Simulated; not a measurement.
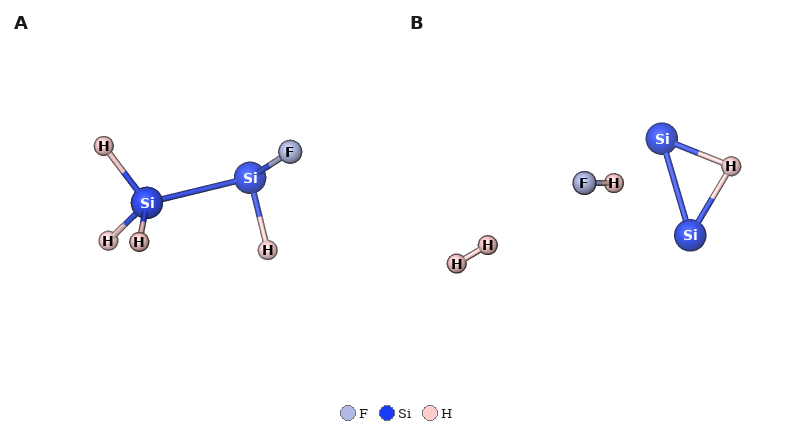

2 stationary structures of one formula. State: charge −1, singlet. Geometries: PBE0-D4/def2-TZVPD. Electronic energies: ωB97M-V/def2-TZVPPD, without zero-point energy. No frequency run is at hand to confirm each as a minimum. Each is one conformer, not always the lowest.

Question: Which is lowest in energy, and by how much?

Answer: A is lowest (C1); B lies 282.4 kJ/mol above it (C1).

Give E(B) − E(A) in kJ/mol at these levels too: PBE0-D4/def2-TZVPD; B3LYP-D4/def2-TZVPPD; PBE-D4/def2-TZVPPD; ωB97M-V/def2-TZVPPD; RHF-CCSD(T) (frozen core)/def2-TZVPPD; r2SCAN-D4/def2-TZVPPD; PBE0-D4/def2-TZVPPD.

| level | E(B) − E(A) (kJ/mol) |
| --- | --- |
| PBE0-D4/def2-TZVPD | +278.5 |
| B3LYP-D4/def2-TZVPPD | +285.4 |
| PBE-D4/def2-TZVPPD | +252.3 |
| ωB97M-V/def2-TZVPPD | +282.4 |
| RHF-CCSD(T) (frozen core)/def2-TZVPPD | +262.2 |
| r2SCAN-D4/def2-TZVPPD | +280.1 |
| PBE0-D4/def2-TZVPPD | +275.4 |

Timing: 14 timed runs behind this (inputs of 7 atoms) took 2.3 s to 3.5 min of wall time each (median 6 s), on 2 threads of Arm Neoverse V1. The hosts were shared, and the program was a development build.
